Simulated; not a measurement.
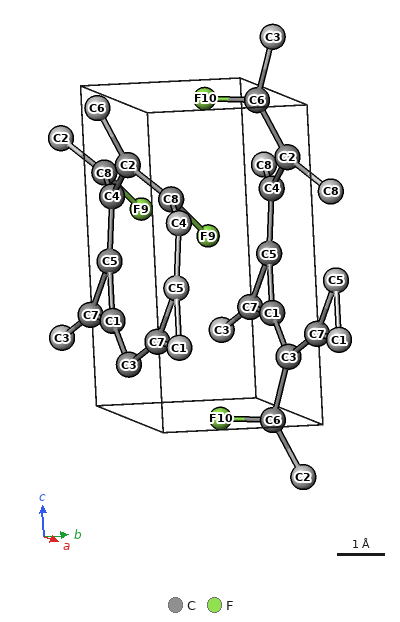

**Figure 1.** The input geometry (ball-and-stick view of the cell of the calculation, seen slightly off an axis; neighbours outside the cell are drawn fainter; atoms are numbered from 1 in the order of the input). Near neighbours in the crystal (not all of them lie inside the picture): C has 3 C at 1.38 to 1.50 Å; C has 2 C at 1.39 to 1.45 Å and 1 F at 1.37 to 1.38 Å; F has 1 C at 1.37 to 1.38 Å.

**Geometry relaxation, with input and output: C$_{4}$F (part 1 of 2)**

The run: geometry relaxation of C$_{4}$F (10 atoms in the cell). Method and program: DFT PBE+D3(BJ), scalar-relativistic, plane waves, PAW.

The structure was made by a generator, so it may or may not be a known phase. The run did not end well. Figures and captions count atoms from 1; the log counts them from 0 in places.

### The input
```yaml
crystal:
  lattice:
    - [3.7635134438, -0.1881193808, 0.172761244]
    - [-1.5251354666, -4.0610741317, -1.1226004411]
    - [-0.4900168241, 2.1933454337, -6.4850367252]
  atoms:
    - { symbol: C, position: [0.4153820678, 0.9572205632, 0.3014801522] }
    - { symbol: C, position: [0.6310320473, 0.0124179096, 0.8051089591] }
    - { symbol: C, position: [0.6936047879, 0.9318654849, 0.1886572435] }
    - { symbol: C, position: [0.2906691709, 0.0436822711, 0.6780268129] }
    - { symbol: C, position: [0.2777488796, 0.0129977941, 0.4742503459] }
    - { symbol: C, position: [0.5499712897, 0.8732725213, 0.9800419397] }
    - { symbol: C, position: [0.0528613262, 0.9701319104, 0.2894555845] }
    - { symbol: C, position: [0.9716730078, 0.1334453153, 0.7236344152] }
    - { symbol: F, position: [0.9416152647, 0.3653652681, 0.6011210651] }
    - { symbol: F, position: [0.1754421583, 0.699600962, 0.958223482] }
basis:
  ecutwfc: 420
kpoints:
  mp_grid: { grid: [6, 4, 4] }
hamiltonian:
  xc: pbe
  dispersion: d3bj
scf:
  occupations: { method: gaussian, width: 0.1 }
  lower_state_search: "off"
output:
  forces: true
  stress: true
  eigenvalues: true
relax:
  adjacent_minimum: "off"
  f_tol: 0.04
  max_steps: 70
  cell: { stress_tol: 0.4 }
```

Run as:
```bash
dft run input.yaml --threads 1 --pin off --max-ram 2560MiB --backend cpu --events-out ev --progress --plain --runs-dir out
```

### Output
```
Engine: dft, x86_64-unknown-linux-gnu
Pseudopotentials: kind: paw
Pseudopotential: C, paw, valence charge 4, recommended cutoff 420 eV (normal), C.paw
Pseudopotential: F, paw, valence charge 7, recommended cutoff 420 eV (normal), F.paw
Functional definition: PBE
  parameter kappa = 0.804
  parameter beta = 0.06672455060314922
  exchange = pbe_x(kappa = kappa, mu = beta*pi^2/3)
  correlation = pbe_c(beta = beta)
Crystal: 10 atoms, lattice volume = 109.219 Å³
Basis set: ecut = 420 eV, 2143 PW (Γ), exchange–correlation on 54×60×96 points (8 copies of the dense FFT grid, shifted against one another)
Bands: 33, of which v1, the nominal top of the filled ones, is band 23 counted from 1 (22 counted from 0)
Symmetry: 1 space group operations
Space group: P1 (ITA 1), of the structure as read, at distance tolerance 4.8e-5 Å
k-points: 52 of 96 (time reversal used)
Non-local potential: C, projectors of the file, l = 0: 2, l = 1: 2, l = 2: 1
Non-local potential: F, projectors of the file, l = 0: 2, l = 1: 2, l = 2: 1
PAW form: soft (Blöchl's): semilocal exchange-correlation on the pseudo side does not see the compensation charge
PAW one-centre angular grid: C, 110 points (default); XC on 64 Gauss nodes
PAW one-centre angular grid: F, 110 points (default); XC on 64 Gauss nodes
Initial density: superposition of atomic densities (neutral atoms: chi_scale 0, normalization atom), corrected by the library's trained network
Initial wavefunctions: pseudopotential atomic-orbital guess
Functional: x = pbe(κ = 0.804, μ = 0.2195149727645171), c = pbe(β = 0.06672455060314922)
SCF iter   1: F=—  HF=-3617.560552 eV  |F-HF|=—  |Δ(HF+E_count)|=         —  Δρ=1.89e-2  dr2=3.84e-1  ethr=1.77e-3  ⟨swp⟩=5.8  Hψ=7655  notcnv=0  defer=70
preconditioner: auto → none  [metal: Δε(μ)=0.153 eV  Ē_g=14.212 eV  σ=0.100 eV  W_gap=0.49  n_scr=24 (ndim 8)  ℏωp=23.0 eV  f_vac=0.178  D(μ)=0.48/eV (n_scr^D=0)  sad-step TF]
SCF iter   2: F=—  HF=-3617.479233 eV  |F-HF|=—  |Δ(HF+E_count)|=   8.13e-2  Δρ=9.39e-3  dr2=7.88e-2  ethr=8.35e-4  ⟨swp⟩=2.0  Hψ=2449  notcnv=0  defer=195
preconditioner: auto → LDOS  [insulator: Δε(μ)=0.148 eV  Ē_g=14.244 eV  σ=0.100 eV  W_gap=0.55  n_scr=24 (ndim 8)  ℏωp=23.0 eV  f_vac=0.180  D(μ)=0.53/eV (n_scr^D=2)  ε∞_Penn≈3.6  β→1.0]
SCF iter   3: F=—  HF=-3617.464868 eV  |F-HF|=—  |Δ(HF+E_count)|=   1.44e-2  Δρ=4.93e-3  dr2=2.75e-2  ethr=1.71e-4  ⟨swp⟩=2.0  Hψ=2938  notcnv=0  defer=195
SCF iter   4: F=—  HF=-3617.459024 eV  |F-HF|=—  |Δ(HF+E_count)|=   5.84e-3  Δρ=1.38e-3  dr2=4.42e-3  ethr=5.98e-5  ⟨swp⟩=2.3  Hψ=3075  notcnv=0  defer=189
SCF iter   5: F=—  HF=-3617.458254 eV  |F-HF|=—  |Δ(HF+E_count)|=   7.70e-4  Δρ=3.74e-4  dr2=1.13e-4  ethr=9.60e-6  ⟨swp⟩=2.0  Hψ=2321  notcnv=0  defer=189
SCF iter   6: F=—  HF=-3617.458266 eV  |F-HF|=—  |Δ(HF+E_count)|=   1.13e-5  Δρ=1.33e-4  dr2=1.40e-5  ethr=2.47e-7  ⟨swp⟩=2.0  Hψ=2587  notcnv=0  defer=189
SCF iter   7: F=—  HF=-3617.458256 eV  |F-HF|=—  |Δ(HF+E_count)|=   9.16e-6  Δρ=2.70e-5  dr2=4.94e-7  ethr=3.05e-8  ⟨swp⟩=2.0  Hψ=2519  notcnv=0  defer=189
SCF iter   8: F=-3617.458257 eV  HF=-3617.458257 eV  |F-HF|=2.03e-8  |Δ(HF+E_count)|=   3.60e-7  Δρ=7.30e-6  dr2=3.55e-8  ethr=2.17e-10  ⟨swp⟩=12.3  Hψ=9080  notcnv=0
SCF 1 converged in 8 iterations: F = -3617.458257 eV  dr2 = 3.55e-8
  greatest PAW one-centre occupation: 0.934 electrons in one spin orbital (limit 2), on the F atom at site 8 (counted from 0), in its partial waves of l = 0
relax step   1: F+E_penalty+E_count = -3617.45825686 eV  Δ(F+E_penalty+E_count) = +0.000e0 eV  max|allowed force component| = 2.247e-1 eV/Å  Δτ_max = 0.0000 Å  P = +0.131 GPa  Ω = 109.219 Å³  (8 SCF iters, dr2 threshold 1.00e-7 eV, accepted)
Crystal: 10 atoms, lattice volume = 111.294 Å³
Basis set: ecut = 420 eV, 2189 PW (Γ), exchange–correlation on 54×60×96 points (8 copies of the dense FFT grid, shifted against one another)
Initial density: handed on by an earlier stage of this run
Initial wavefunctions: those handed on with the density
iter 1 solved again at ethr=2.49e-4 eV; its pass at ethr=3.10e-3 eV (dr2=1.14e-1 eV) is discarded
SCF iter   1: F=—  HF=-3617.503299 eV  |F-HF|=—  |Δ(HF+E_count)|=         —  Δρ=1.33e-2  dr2=1.17e-1  ethr=2.49e-4  ⟨swp⟩=2.3  Hψ=9088  notcnv=0
preconditioner: auto → Resta (q_TF=auto, 2.355 Å⁻¹)  ε∞=3.6  [insulator: Δε(μ)=0.163 eV  Ē_g=14.262 eV  σ=0.100 eV  W_gap=0.68  n_scr=24 (ndim 8)  ℏωp=22.8 eV  f_vac=0.194  D(μ)=0.31/eV (n_scr^D=0)  ε∞_Penn≈3.6]
SCF iter   2: F=—  HF=-3617.482839 eV  |F-HF|=—  |Δ(HF+E_count)|=   2.05e-2  Δρ=6.63e-3  dr2=1.74e-2  ethr=2.49e-4  ⟨swp⟩=2.8  Hψ=2982  notcnv=0
preconditioner: auto → none  [metal: Δε(μ)=0.099 eV  Ē_g=14.250 eV  σ=0.100 eV  W_gap=0.44  n_scr=24 (ndim 8)  ℏωp=22.8 eV  f_vac=0.193  D(μ)=0.50/eV (n_scr^D=0)]
SCF iter   3: F=—  HF=-3617.480579 eV  |F-HF|=—  |Δ(HF+E_count)|=   2.26e-3  Δρ=2.92e-3  dr2=7.03e-3  ethr=3.77e-5  ⟨swp⟩=2.0  Hψ=2638  notcnv=0
SCF iter   4: F=—  HF=-3617.480482 eV  |F-HF|=—  |Δ(HF+E_count)|=   9.69e-5  Δρ=1.35e-3  dr2=2.73e-3  ethr=1.53e-5  ⟨swp⟩=2.1  Hψ=2453  notcnv=0
SCF iter   5: F=—  HF=-3617.480010 eV  |F-HF|=—  |Δ(HF+E_count)|=   4.72e-4  Δρ=5.36e-4  dr2=9.41e-5  ethr=5.93e-6  ⟨swp⟩=2.7  Hψ=2719  notcnv=0
SCF iter   6: F=—  HF=-3617.480073 eV  |F-HF|=—  |Δ(HF+E_count)|=   6.38e-5  Δρ=2.11e-4  dr2=2.89e-5  ethr=2.05e-7  ⟨swp⟩=2.3  Hψ=2876  notcnv=0
SCF iter   7: F=-3617.480071 eV  HF=-3617.480071 eV  |F-HF|=1.62e-7  |Δ(HF+E_count)|=   2.84e-6  Δρ=3.70e-5  dr2=5.78e-7  ethr=2.17e-9  ⟨swp⟩=9.2  Hψ=10741  notcnv=0
SCF 2 converged in 7 iterations: F = -3617.480071 eV  dr2 = 5.78e-7
relax step   2: F+E_penalty+E_count = -3617.48007075 eV  Δ(F+E_penalty+E_count) = -2.181e-2 eV  max|allowed force component| = 1.404e-1 eV/Å  Δτ_max = 0.0636 Å  P = -0.119 GPa  Ω = 111.294 Å³  energy of the carried Pulay correction = -7.382e-3 eV  (7 SCF iters, dr2 threshold 1.00e-6 eV, accepted)
Crystal: 10 atoms, lattice volume = 110.945 Å³
Basis set: ecut = 420 eV, 2179 PW (Γ), exchange–correlation on 54×60×96 points (8 copies of the dense FFT grid, shifted against one another)
iter 1 solved again at ethr=9.59e-5 eV; its pass at ethr=3.10e-3 eV (dr2=4.41e-2 eV) is discarded
SCF iter   1: F=—  HF=-3617.496945 eV  |F-HF|=—  |Δ(HF+E_count)|=         —  Δρ=1.17e-2  dr2=4.60e-2  ethr=9.59e-5  ⟨swp⟩=2.0  Hψ=9494  notcnv=0
preconditioner: auto → Resta (q_TF=auto, 2.356 Å⁻¹)  ε∞=3.6  [insulator: Δε(μ)=0.145 eV  Ē_g=14.262 eV  σ=0.100 eV  W_gap=0.63  n_scr=24 (ndim 8)  ℏωp=22.8 eV  f_vac=0.184  D(μ)=0.34/eV (n_scr^D=0)  ε∞_Penn≈3.6]
SCF iter   2: F=—  HF=-3617.491805 eV  |F-HF|=—  |Δ(HF+E_count)|=   5.14e-3  Δρ=5.72e-3  dr2=7.30e-3  ethr=9.59e-5  ⟨swp⟩=2.8  Hψ=2997  notcnv=0
SCF iter   3: F=—  HF=-3617.491877 eV  |F-HF|=—  |Δ(HF+E_count)|=   7.18e-5  Δρ=2.47e-3  dr2=1.51e-3  ethr=1.59e-5  ⟨swp⟩=2.2  Hψ=2728  notcnv=0
SCF iter   4: F=—  HF=-3617.492024 eV  |F-HF|=—  |Δ(HF+E_count)|=   1.47e-4  Δρ=2.48e-4  dr2=5.76e-5  ethr=3.29e-6  ⟨swp⟩=2.5  Hψ=2975  notcnv=0
SCF iter   5: F=—  HF=-3617.492051 eV  |F-HF|=—  |Δ(HF+E_count)|=   2.77e-5  Δρ=1.59e-4  dr2=2.77e-5  ethr=1.25e-7  ⟨swp⟩=2.0  Hψ=2856  notcnv=0
SCF iter   6: F=—  HF=-3617.492048 eV  |F-HF|=—  |Δ(HF+E_count)|=   3.11e-6  Δρ=4.63e-5  dr2=2.33e-6  ethr=6.02e-8  ⟨swp⟩=2.0  Hψ=2706  notcnv=0
SCF iter   7: F=-3617.492049 eV  HF=-3617.492049 eV  |F-HF|=1.55e-7  |Δ(HF+E_count)|=   6.52e-7  Δρ=2.05e-5  dr2=5.18e-7  ethr=2.17e-9  ⟨swp⟩=9.4  Hψ=9079  notcnv=0
SCF 3 converged in 7 iterations: F = -3617.492049 eV  dr2 = 5.18e-7
relax step   3: F+E_penalty+E_count = -3617.49204884 eV  Δ(F+E_penalty+E_count) = -1.198e-2 eV  max|allowed force component| = 1.081e-1 eV/Å  Δτ_max = 0.0483 Å  P = -0.128 GPa  Ω = 110.945 Å³  energy of the carried Pulay correction = -6.148e-3 eV  (7 SCF iters, dr2 threshold 1.00e-6 eV, accepted)
Crystal: 10 atoms, lattice volume = 109.720 Å³
Basis set: ecut = 420 eV, 2145 PW (Γ), exchange–correlation on 54×60×96 points (8 copies of the dense FFT grid, shifted against one another)
iter 1 solved again at ethr=1.50e-4 eV; its pass at ethr=3.10e-3 eV (dr2=6.89e-2 eV) is discarded
SCF iter   1: F=—  HF=-3617.511924 eV  |F-HF|=—  |Δ(HF+E_count)|=         —  Δρ=1.45e-2  dr2=7.05e-2  ethr=1.50e-4  ⟨swp⟩=1.8  Hψ=9068  notcnv=0
preconditioner: auto → Resta (q_TF=auto, 2.360 Å⁻¹)  ε∞=3.6  [insulator: Δε(μ)=0.152 eV  Ē_g=14.280 eV  σ=0.100 eV  W_gap=0.66  n_scr=24 (ndim 8)  ℏωp=23.0 eV  f_vac=0.173  D(μ)=0.30/eV (n_scr^D=0)  ε∞_Penn≈3.6]
SCF iter   2: F=—  HF=-3617.502586 eV  |F-HF|=—  |Δ(HF+E_count)|=   9.34e-3  Δρ=7.02e-3  dr2=1.15e-2  ethr=1.50e-4  ⟨swp⟩=2.6  Hψ=2887  notcnv=0
SCF iter   3: F=—  HF=-3617.502348 eV  |F-HF|=—  |Δ(HF+E_count)|=   2.38e-4  Δρ=2.90e-3  dr2=2.40e-3  ethr=2.51e-5  ⟨swp⟩=2.3  Hψ=2933  notcnv=0
SCF iter   4: F=—  HF=-3617.502419 eV  |F-HF|=—  |Δ(HF+E_count)|=   7.13e-5  Δρ=3.17e-4  dr2=1.04e-4  ethr=5.23e-6  ⟨swp⟩=2.9  Hψ=3009  notcnv=0
SCF iter   5: F=—  HF=-3617.502378 eV  |F-HF|=—  |Δ(HF+E_count)|=   4.10e-5  Δρ=2.24e-4  dr2=5.54e-5  ethr=2.26e-7  ⟨swp⟩=2.2  Hψ=2815  notcnv=0
SCF iter   6: F=—  HF=-3617.502371 eV  |F-HF|=—  |Δ(HF+E_count)|=   6.75e-6  Δρ=6.45e-5  dr2=3.94e-6  ethr=1.20e-7  ⟨swp⟩=2.0  Hψ=2706  notcnv=0
SCF iter   7: F=—  HF=-3617.502373 eV  |F-HF|=—  |Δ(HF+E_count)|=   1.77e-6  Δρ=2.56e-5  dr2=9.41e-7  ethr=1.59e-9  ⟨swp⟩=10.1  Hψ=9864  notcnv=0
SCF iter   8: F=-3617.502373 eV  HF=-3617.502373 eV  |F-HF|=3.13e-8  |Δ(HF+E_count)|=   1.60e-8  Δρ=4.99e-6  dr2=2.53e-8  ethr=1.59e-9  ⟨swp⟩=5.0  Hψ=6596  notcnv=0
SCF 4 converged in 8 iterations: F = -3617.502373 eV  dr2 = 2.53e-8
relax step   4: F+E_penalty+E_count = -3617.50237295 eV  Δ(F+E_penalty+E_count) = -1.032e-2 eV  max|allowed force component| = 7.207e-2 eV/Å  Δτ_max = 0.0641 Å  P = -0.012 GPa  Ω = 109.720 Å³  energy of the carried Pulay correction = -1.796e-3 eV  (8 SCF iters, dr2 threshold 7.31e-7 eV, accepted)
Crystal: 10 atoms, lattice volume = 108.982 Å³
iter 1 solved again at ethr=2.21e-4 eV; its pass at ethr=3.10e-3 eV (dr2=1.02e-1 eV) is discarded
SCF iter   1: F=—  HF=-3617.515546 eV  |F-HF|=—  |Δ(HF+E_count)|=         —  Δρ=1.65e-2  dr2=1.02e-1  ethr=2.21e-4  ⟨swp⟩=2.4  Hψ=9392  notcnv=0  defer=1
preconditioner: auto → Resta (q_TF=auto, 2.363 Å⁻¹)  ε∞=3.6  [insulator: Δε(μ)=0.146 eV  Ē_g=14.290 eV  σ=0.100 eV  W_gap=0.65  n_scr=24 (ndim 8)  ℏωp=23.1 eV  f_vac=0.169  D(μ)=0.30/eV (n_scr^D=0)  ε∞_Penn≈3.6]
SCF iter   2: F=—  HF=-3617.496481 eV  |F-HF|=—  |Δ(HF+E_count)|=   1.91e-2  Δρ=7.84e-3  dr2=1.82e-2  ethr=2.21e-4  ⟨swp⟩=2.7  Hψ=2925  notcnv=0
SCF iter   3: F=—  HF=-3617.494769 eV  |F-HF|=—  |Δ(HF+E_count)|=   1.71e-3  Δρ=2.12e-3  dr2=2.52e-3  ethr=3.95e-5  ⟨swp⟩=2.0  Hψ=2736  notcnv=0
SCF iter   4: F=—  HF=-3617.494443 eV  |F-HF|=—  |Δ(HF+E_count)|=   3.26e-4  Δρ=5.63e-4  dr2=2.14e-4  ethr=5.48e-6  ⟨swp⟩=2.0  Hψ=2816  notcnv=0
SCF iter   5: F=—  HF=-3617.494468 eV  |F-HF|=—  |Δ(HF+E_count)|=   2.57e-5  Δρ=1.88e-4  dr2=5.04e-5  ethr=4.65e-7  ⟨swp⟩=2.7  Hψ=2814  notcnv=0
SCF iter   6: F=—  HF=-3617.494471 eV  |F-HF|=—  |Δ(HF+E_count)|=   2.28e-6  Δρ=7.02e-5  dr2=5.49e-6  ethr=1.10e-7  ⟨swp⟩=2.3  Hψ=2889  notcnv=0
SCF iter   7: F=—  HF=-3617.494473 eV  |F-HF|=—  |Δ(HF+E_count)|=   2.20e-6  Δρ=3.29e-5  dr2=1.57e-6  ethr=1.19e-8  ⟨swp⟩=2.1  Hψ=2434  notcnv=0
SCF iter   8: F=-3617.494473 eV  HF=-3617.494473 eV  |F-HF|=2.87e-8  |Δ(HF+E_count)|=   3.82e-7  Δρ=7.34e-6  dr2=5.33e-8  ethr=7.06e-10  ⟨swp⟩=7.7  Hψ=9457  notcnv=0
SCF 5 converged in 8 iterations: F = -3617.494473 eV  dr2 = 5.33e-8
relax step   5: F+E_penalty+E_count = -3617.49447339 eV  Δ(F+E_penalty+E_count) = +7.900e-3 eV  max|allowed force component| = 3.529e-1 eV/Å  Δτ_max = 0.1009 Å  P = +0.026 GPa  Ω = 108.982 Å³  energy of the carried Pulay correction = +8.522e-4 eV  (8 SCF iters, dr2 threshold 3.25e-7 eV, rejected (line search))
Crystal: 10 atoms, lattice volume = 109.197 Å³
iter 1 solved again at ethr=9.59e-5 eV; its pass at ethr=3.10e-3 eV (dr2=4.41e-2 eV) is discarded
SCF iter   1: F=—  HF=-3617.516971 eV  |F-HF|=—  |Δ(HF+E_count)|=         —  Δρ=9.73e-3  dr2=4.40e-2  ethr=9.59e-5  ⟨swp⟩=2.4  Hψ=9238  notcnv=0  defer=2
preconditioner: auto → Resta (q_TF=auto, 2.362 Å⁻¹)  ε∞=3.6  [insulator: Δε(μ)=0.115 eV  Ē_g=14.291 eV  σ=0.100 eV  W_gap=0.53  n_scr=24 (ndim 8)  ℏωp=23.0 eV  f_vac=0.173  D(μ)=0.38/eV (n_scr^D=0)  ε∞_Penn≈3.6]
SCF iter   2: F=—  HF=-3617.507937 eV  |F-HF|=—  |Δ(HF+E_count)|=   9.03e-3  Δρ=4.66e-3  dr2=7.64e-3  ethr=9.57e-5  ⟨swp⟩=2.3  Hψ=2524  notcnv=0
SCF iter   3: F=—  HF=-3617.506883 eV  |F-HF|=—  |Δ(HF+E_count)|=   1.05e-3  Δρ=1.03e-3  dr2=8.90e-4  ethr=1.66e-5  ⟨swp⟩=2.3  Hψ=2768  notcnv=0
```

The PBE+D3(BJ) cell relaxation behind this (10 atoms in its input) was stopped at its time limit after 2 min of wall time on one thread of Intel Xeon Platinum 8259CL (Skylake/Cascade Lake), with a peak memory of 0.47 GiB. The host was shared, so the time is rough. The program was a development build.
